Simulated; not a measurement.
# Geometry relaxation, with input and output: V

V (P6/mmm, 1 atom in the cell), computed with DFT, PBE, PAW with the program's default frozen-core files, scalar-relativistic, no spin polarisation.

Its volume is 0.40 times that of the source entry. It belongs to a series of runs on one base structure; here: shape and atoms relaxed at 0.4 of the volume. Figures and captions count atoms from 1; the log counts them from 0 in places.

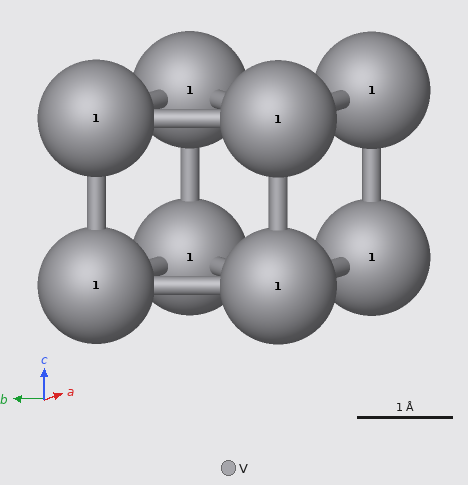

**Figure 1.** The input geometry (ball-and-stick view of the cell of the calculation, seen at an oblique angle; atoms are numbered from 1 in the order of the input). An atom can appear more than once, as a periodic image.

## Input file
```yaml
crystal:
  lattice:
    - [1.915506412, 0.0, 0.0]
    - [-0.957753206, 1.658877214, 0.0]
    - [0.0, 0.0, 1.787464925]
  atoms:
    - { symbol: V, position: [0.0, 0.0, 0.0] }
kpoints:
  mp_grid: { grid: [17, 17, 15] }
scf:
  occupations: { method: fermi_dirac, width: 0.05 }
hamiltonian:
  xc: pbe
  pseudopotentials: { kind: paw }
output:
  forces: true
  stress: true
  write_density: true
  write_potential: true
  elf: true
  volumetric_format: npy
relax:
  f_tol: 0.005
  max_steps: 30
  cell: { stress_tol: 0.75, fix: [volume] }
```

Hardware: 1 thread of AMD EPYC (Zen 3), 32 GiB of memory available, shared host.

Launch command:
```bash
dft run input.yaml --threads 1 --pin off --max-ram 2048MiB --backend cpu --events-out ev --progress --plain --runs-dir out
```

## Log
```
Engine: dft, x86_64-unknown-linux-gnu
Pseudopotentials: kind: paw
Pseudopotential: V, paw, valence charge 13, recommended cutoff 420 eV (normal), V.paw
Functional definition: PBE
  parameter kappa = 0.804
  parameter beta = 0.06672455060314922
  exchange = pbe_x(kappa = kappa, mu = beta*pi^2/3)
  correlation = pbe_c(beta = beta)
Crystal: 1 atoms, lattice volume = 5.680 Å³
Basis set: ecut = 420 eV, 107 PW (Γ), exchange–correlation on 30×30×24 points (8 copies of the dense FFT grid, shifted against one another)
Bands: 11, of which v1, the nominal top of the filled ones, is band 7 counted from 1 (6 counted from 0)
Symmetry: 24 space group operations
Space group: P6/mmm (ITA 191), of the structure as read, at distance tolerance 1.8e-5 Å
k-points: 264 of 4335
Non-local potential: V, projectors of the file, l = 0: 3, l = 1: 2, l = 2: 3, l = 3: 1
PAW form: soft (Blöchl's): semilocal exchange-correlation on the pseudo side does not see the compensation charge
PAW one-centre angular grid: V, 590 points (default); XC on 64 Gauss nodes
Initial density: superposition of atomic densities (neutral atoms: chi_scale 0, normalization atom), corrected by the library's trained network
Initial wavefunctions: pseudopotential atomic-orbital guess
Functional: x = pbe(κ = 0.804, μ = 0.2195149727645171), c = pbe(β = 0.06672455060314922)
SCF iter   1: F=—  HF=-2902.897177 eV  |F-HF|=—  |Δ(HF+E_count)|=         —  Δρ=2.52e-1  dr2=2.15e0  ethr=1.77e-3  ⟨swp⟩=4.9  Hψ=15680  notcnv=0
preconditioner: auto → none  [metal: Δε(μ)=0.033 eV  Ē_g=34.018 eV  σ=0.050 eV  W_gap=0.16  n_scr=0 (ndim 8)  ℏωp=51.7 eV  f_vac=0.000  D(μ)=0.61/eV (n_scr^D=8)]
SCF iter   2: F=—  HF=-2902.167795 eV  |F-HF|=—  |Δ(HF+E_count)|=   7.29e-1  Δρ=7.81e-2  dr2=1.24e-1  ethr=1.77e-3  ⟨swp⟩=2.9  Hψ=8105  notcnv=0  defer=48
SCF iter   3: F=—  HF=-2902.106883 eV  |F-HF|=—  |Δ(HF+E_count)|=   6.09e-2  Δρ=2.35e-2  dr2=1.35e-2  ethr=9.53e-4  ⟨swp⟩=3.1  Hψ=5436  notcnv=0  defer=48
SCF iter   4: F=—  HF=-2902.103550 eV  |F-HF|=—  |Δ(HF+E_count)|=   3.33e-3  Δρ=2.39e-3  dr2=5.66e-5  ethr=1.04e-4  ⟨swp⟩=2.5  Hψ=4795  notcnv=0  defer=48
SCF iter   5: F=—  HF=-2902.103523 eV  |F-HF|=—  |Δ(HF+E_count)|=   2.64e-5  Δρ=4.63e-4  dr2=4.18e-6  ethr=4.35e-7  ⟨swp⟩=2.5  Hψ=4513  notcnv=0  defer=48
SCF iter   6: F=-2902.103524 eV  HF=-2902.103524 eV  |F-HF|=6.92e-9  |Δ(HF+E_count)|=   1.05e-6  Δρ=3.23e-5  dr2=2.46e-8  ethr=7.69e-10  ⟨swp⟩=6.7  Hψ=16225  notcnv=0
SCF 1 converged in 6 iterations: F = -2902.103524 eV  dr2 = 2.46e-8
  greatest PAW one-centre occupation: 1.012 electrons in one spin orbital (limit 2), on the V atom at site 0 (counted from 0), in its partial waves of l = 1
relax step   1: F+E_penalty+E_count = -2902.10352439 eV  Δ(F+E_penalty+E_count) = +0.000e0 eV  max|allowed force component| = 0.000e0 eV/Å  Δτ_max = 0.0000 Å  P = +762.755 GPa  Ω = 5.680 Å³  fix = [volume]  reactions: volume +762.755 GPa  (6 SCF iters, dr2 threshold 1.00e-7 eV, accepted)
Initial density: handed on by an earlier stage of this run
Initial wavefunctions: those handed on with the density
iter 1 solved again at ethr=5.29e-7 eV; its pass at ethr=3.10e-3 eV (dr2=6.88e-5 eV) is discarded
SCF iter   1: F=—  HF=-2902.104932 eV  |F-HF|=—  |Δ(HF+E_count)|=         —  Δρ=1.51e-3  dr2=7.35e-5  ethr=5.29e-7  ⟨swp⟩=2.3  Hψ=19156  notcnv=0
preconditioner: auto → none  [metal: Δε(μ)=0.013 eV  Ē_g=33.795 eV  σ=0.050 eV  W_gap=0.06  n_scr=0 (ndim 8)  ℏωp=51.7 eV  f_vac=0.000  D(μ)=0.67/eV (n_scr^D=8)]
SCF iter   2: F=—  HF=-2902.104820 eV  |F-HF|=—  |Δ(HF+E_count)|=   1.12e-4  Δρ=4.99e-4  dr2=7.16e-6  ethr=5.29e-7  ⟨swp⟩=1.6  Hψ=3725  notcnv=0
SCF iter   3: F=-2902.104818 eV  HF=-2902.104818 eV  |F-HF|=1.24e-8  |Δ(HF+E_count)|=   2.34e-6  Δρ=7.18e-5  dr2=5.38e-8  ethr=7.69e-10  ⟨swp⟩=6.4  Hψ=16325  notcnv=0
SCF 2 converged in 3 iterations: F = -2902.104818 eV  dr2 = 5.38e-8
relax step   2: F+E_penalty+E_count = -2902.10481782 eV  Δ(F+E_penalty+E_count) = -1.293e-3 eV  max|allowed force component| = 0.000e0 eV/Å  Δτ_max = 0.0000 Å  P = +762.920 GPa  Ω = 5.680 Å³  energy of the carried Pulay correction = +2.962e-6 eV  fix = [volume]  reactions: volume +762.920 GPa  (3 SCF iters, dr2 threshold 1.00e-7 eV, accepted)
iter 1 solved again at ethr=1.93e-7 eV; its pass at ethr=3.10e-3 eV (dr2=2.51e-5 eV) is discarded
SCF iter   1: F=—  HF=-2902.105112 eV  |F-HF|=—  |Δ(HF+E_count)|=         —  Δρ=9.18e-4  dr2=2.67e-5  ethr=1.93e-7  ⟨swp⟩=2.5  Hψ=18440  notcnv=0
preconditioner: auto → none  [metal: Δε(μ)=0.019 eV  Ē_g=33.795 eV  σ=0.050 eV  W_gap=0.10  n_scr=0 (ndim 8)  ℏωp=51.7 eV  f_vac=0.000  D(μ)=0.67/eV (n_scr^D=8)]
SCF iter   2: F=—  HF=-2902.105019 eV  |F-HF|=—  |Δ(HF+E_count)|=   9.26e-5  Δρ=3.19e-4  dr2=2.71e-6  ethr=1.93e-7  ⟨swp⟩=1.6  Hψ=3655  notcnv=0
SCF iter   3: F=-2902.105018 eV  HF=-2902.105018 eV  |F-HF|=4.33e-9  |Δ(HF+E_count)|=   7.94e-7  Δρ=4.72e-5  dr2=2.19e-8  ethr=7.69e-10  ⟨swp⟩=5.9  Hψ=15859  notcnv=0
SCF 3 converged in 3 iterations: F = -2902.105018 eV  dr2 = 2.19e-8
  greatest PAW one-centre occupation: 1.011 electrons in one spin orbital (limit 2), on the V atom at site 0 (counted from 0), in its partial waves of l = 1
relax step   3: F+E_penalty+E_count = -2902.10501816 eV  Δ(F+E_penalty+E_count) = -2.003e-4 eV  max|allowed force component| = 0.000e0 eV/Å  Δτ_max = 0.0000 Å  P = +763.088 GPa  Ω = 5.680 Å³  energy of the carried Pulay correction = +4.611e-6 eV  fix = [volume]  reactions: volume +763.088 GPa  (3 SCF iters, dr2 threshold 1.00e-7 eV, accepted)
Initial wavefunctions: pseudopotential atomic-orbital guess (no wavefunctions were taken with the density)
iter 1 solved again at ethr=8.63e-10 eV; its pass at ethr=3.10e-3 eV (dr2=1.12e-7 eV) is discarded
SCF iter   1: F=—  HF=-2902.105085 eV  |F-HF|=—  |Δ(HF+E_count)|=         —  Δρ=9.14e-5  dr2=7.08e-8  ethr=8.63e-10  ⟨swp⟩=3.5  Hψ=23916  notcnv=0
preconditioner: auto → none  [metal: Δε(μ)=0.019 eV  Ē_g=33.795 eV  σ=0.050 eV  W_gap=0.09  n_scr=0 (ndim 8)  ℏωp=51.7 eV  f_vac=0.000  D(μ)=0.67/eV (n_scr^D=8)]
SCF iter   2: F=—  HF=-2902.105003 eV  |F-HF|=—  |Δ(HF+E_count)|=   8.25e-5  Δρ=3.56e-5  dr2=1.42e-8  ethr=5.44e-10  ⟨swp⟩=2.4  Hψ=4703  notcnv=0
SCF iter   3: F=-2902.105003 eV  HF=-2902.105003 eV  |F-HF|=5.33e-10  |Δ(HF+E_count)|=   5.57e-9  Δρ=8.64e-6  dr2=1.10e-9  ethr=1.73e-11  ⟨swp⟩=5.0  Hψ=14133  notcnv=0
SCF 4 converged in 3 iterations: F = -2902.105003 eV  dr2 = 1.10e-9
relax step   4: F+E_penalty+E_count = -2902.10500300 eV  Δ(F+E_penalty+E_count) = +1.517e-5 eV  max|allowed force component| = 0.000e0 eV/Å  Δτ_max = 0.0000 Å  P = +763.114 GPa  Ω = 5.680 Å³  fix = [volume]  reactions: volume +763.114 GPa  stress off target by 2.41e-1 GPa on what of the cell is left free  SCF on the basis re-selected at this cell (its energy is not comparable with the rows above)  (3 SCF iters)
```

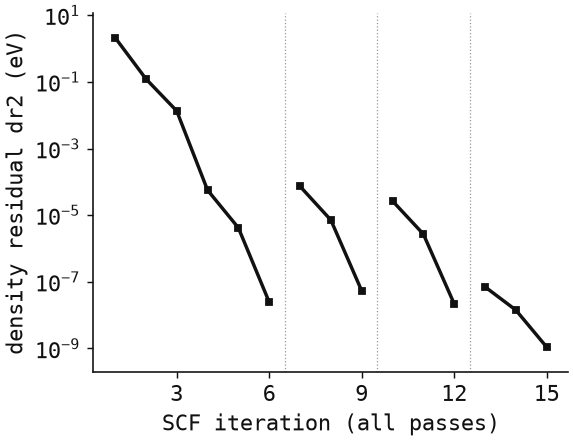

**Figure 2.** Convergence of the self-consistent field: density residual dr2 against the SCF iteration. The dotted lines part the SCF passes of the relaxation: geometry steps, rejected trials and re-solves on a re-selected basis. The passes take 6, 3, 3 and 3 iterations.

```
basis re-selected at this cell: Δ(F+E_penalty+E_count) = +1.517e-5 eV, ΔP = +0.027 GPa vs the last step (what re-selecting the basis moved, of the pressure what is left beyond the Pulay correction that the steps carried, after the strain that the cell walked since its last selection, with what the two solves' SCF thresholds leave and, on support functions, any second-order correction that the steps lacked; it is no measure of the basis error at this ecutwfc). This SCF's stress stands 2.41e-1 GPa from its target on what of the cell is left free (relax.cell.stress_tol is 7.50e-1 GPa) and its largest allowed force component is 0.00e0 eV/Å (relax.f_tol is 5.00e-3 eV/Å): within both
SCF converged after 3 iterations
Free energy (F): -2902.105003 eV
Harris-Foulkes:  -2902.105003 eV  (|F-HF|=5.33e-10)
Internal energy: -2902.099550 eV  (E = F + TS)
E sigma→0 (E₀):  -2902.102276 eV
Entropy (-TS):   -0.005453 eV (-5.453 meV/atom)
Fermi energy:    41.854782 eV
--- Per-component energies (eV) ---
  E_band       = 163.696472
  E_kinetic    = 376.562924
  E_local      = -284.537214  (includes V_loc(G=0)·N_el)
  E_nonlocal   = -22.535217
  E_hartree    = 250.218450
  E_xc         = -137.647933
  E_vxc        = -175.467419  (∫ρ·V_xc dr)
  E_paw        = -1133.338857  (= ΣΔE_a)
  E_vpaw       = -230.763045  (= ΣTr[D̂ρ^β])
  E_aug_tail   = 0.000274  (compensation charges beyond the density's cutoff)
  E_ewald      = -1950.821977
  E_smearing   = -0.005453  (= −TS)
  E_closure    = 0.000000  (closes the sum)
  Σ components = -2902.105003   (vs F -2902.105003, Δ=0.00e0)
--- Forces (eV/Å), atoms counted from 1 ---
  atom   1  V     -0.00000000     0.00000000     0.00000000
  max |Σ_I F_I| component: 3.29e-32 eV/Å
--- Stress (GPa, compression-positive) ---
      762.993679       0.000000      -0.000000
        0.000000     762.993679       0.000000
       -0.000000       0.000000     763.355645
  P = ⅓ Tr σ = 763.1143 GPa (7631.143 kbar)
--- Band table (eV; the first three rows and the last of 264) ---
  k-point 0: bands = ["-26.1041", "7.2119", "7.2928", "7.2928", "33.9763", "37.1137", "40.5149", "40.5149", "50.9054", "50.9054", "64.8765"]
  k-point 1: bands = ["-26.0037", "6.6717", "7.3347", "7.3347", "34.4856", "37.4461", "40.5900", "40.5900", "50.5592", "50.5592", "65.0621"]
  k-point 2: bands = ["-25.7125", "5.2399", "7.4544", "7.4544", "35.6315", "38.5951", "40.8055", "40.8055", "49.6229", "49.6229", "65.6152"]
  k-point 263: bands = ["-19.7352", "0.2507", "1.6077", "2.6041", "32.1793", "33.8109", "43.2609", "45.4316", "53.0502", "66.5281", "68.0396"]
--- Relaxed structure (3 steps of the walk, 3 accepted, 1 SCFs on fresh bases) ---
  F+E_penalty+E_count = -2902.10500300 eV   max|allowed force component| = 0.000e0 eV/Å   (the final SCF, on the basis selected at the relaxed cell)
  cell:  # Å, volume = 5.6798 Å³
    - [1.911345491474238, 0.0, -7.753722192784524e-35]
    - [-0.955672745737119, 1.6552737510255433, 3.1307588305213084e-35]
    - [-7.235426814846557e-35, -8.039363127607287e-36, 1.7952558714231224]
  atoms:
    - { symbol: V, position: [0.0, 0.0, 0.0] }
```

## File rho_z.tsv
```
# z_ang	rho[e/angstrom^3]
# format = dft-planar-average/11
# lattice	1.911345491	0.000000000	-0.000000000
# lattice	-0.955672746	1.655273751	0.000000000
# lattice	-0.000000000	-0.000000000	1.795255871
# sites	1
# site	23	0.000000000	0.000000000	0.000000000
0.000000	4.397668e0
0.149605	4.003328e0
0.299209	3.045979e0
0.448814	2.005707e0
0.598419	1.247221e0
0.748023	8.573668e-1
0.897628	7.487358e-1
1.047233	8.573668e-1
1.196837	1.247221e0
1.346442	2.005707e0
1.496047	3.045979e0
1.645651	4.003328e0
```

## File v_z.tsv
```
# z_ang	v_es[eV]	v_tot[eV]
# format = dft-planar-average/11
# xc	pbe
# density_cutoff_ev	1680
# datasets	V=:simpson_from_first_knot:soft
# lattice	1.911345491	0.000000000	-0.000000000
# lattice	-0.955672746	1.655273751	0.000000000
# lattice	-0.000000000	-0.000000000	1.795255871
# sites	1
# site	23	0.000000000	0.000000000	0.000000000
0.000000	1.572272e1	-4.562866e0
0.149605	1.585576e1	-4.033578e0
0.299209	1.658427e1	-2.139598e0
0.448814	1.864380e1	1.457656e0
0.598419	2.225292e1	6.636136e0
0.748023	2.650641e1	1.193922e1
0.897628	2.866098e1	1.434252e1
1.047233	2.650641e1	1.193922e1
1.196837	2.225292e1	6.636136e0
1.346442	1.864380e1	1.457656e0
1.496047	1.658427e1	-2.139598e0
1.645651	1.585576e1	-4.033578e0
```

## Trajectory as extended XYZ (Å, eV, eV/Å), 4 frames, from step=1 to step=4
```
1
Lattice="1.9155 0.0000 0.0000 -0.9578 1.6589 0.0000 0.0000 0.0000 1.7875" Properties=species:S:1:pos:R:3:forces:R:3 step=1 energy=-2902.10352 pressure_GPa=762.76
V     0.0000    0.0000    0.0000    0.0000   0.0000   0.0000
1
Lattice="1.9128 0.0000 0.0000 -0.9564 1.6566 0.0000 0.0000 0.0000 1.7925" Properties=species:S:1:pos:R:3:forces:R:3 step=2 energy=-2902.10482 pressure_GPa=762.92
V     0.0000    0.0000    0.0000    0.0000   0.0000   0.0000
1
Lattice="1.9113 0.0000 0.0000 -0.9557 1.6553 0.0000 0.0000 0.0000 1.7953" Properties=species:S:1:pos:R:3:forces:R:3 step=3 energy=-2902.10502 pressure_GPa=763.09
V     0.0000    0.0000    0.0000    0.0000   0.0000   0.0000
1
Lattice="1.9113 0.0000 0.0000 -0.9557 1.6553 0.0000 0.0000 0.0000 1.7953" Properties=species:S:1:pos:R:3:forces:R:3 step=4 energy=-2902.10500 pressure_GPa=763.11
V     0.0000    0.0000    0.0000    0.0000   0.0000   0.0000
```

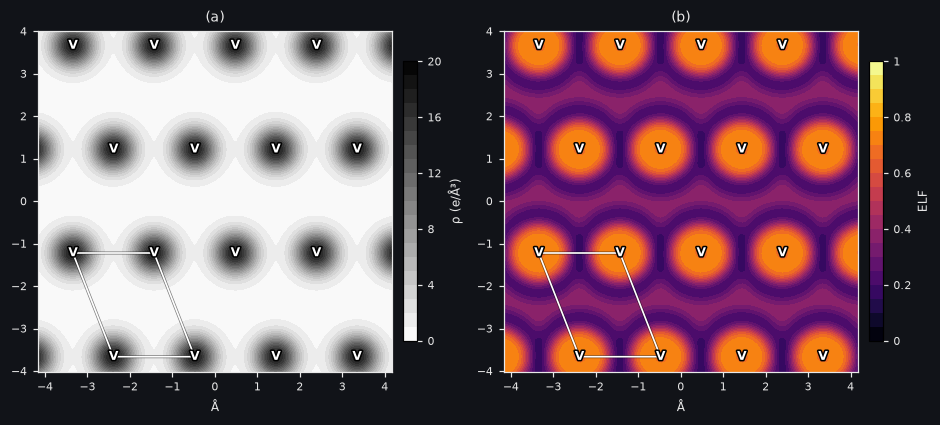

**Figure 3.** (a) valence pseudo-density; (b) ELF on the (101) plane of the conventional cell. Atoms in the plane: V. V–V (1.91 Å): ρ is about 1.1 e/Å³ halfway; the ELF is about 0.15 at the midpoint; no localised pair between them. Away from the nuclei the density in this plane falls to 0.59 e/Å³ at its lowest. The strong features right at V lie inside the PAW spheres (semicore, d or f shells) and say nothing about bonding. The fields are those of the smooth PAW valence density.

## Key numbers

- outcome: converged
- space group (tolerance 0.01 Å): P6/mmm (191)
- electrons treated: 13
- free energy: −2902.1050 eV
- Fermi energy: 41.855 eV
- pressure: 763.11 GPa
- final volume: 5.68 Å³
- largest force (length of the vector) at the end: under 0.001 eV/Å
- final cell: a = 1.911 Å, b = 1.911 Å, c = 1.795 Å, α = 90.00°, β = 90.00°, γ = 120.00°
- wall time: 5.2 s
- peak memory: 0.38 GiB

## Remarks

The run has no spin polarisation, so a magnetic state may lie lower. The cell is under a pressure of 763 GPa at this level, so it is not at its equilibrium volume.
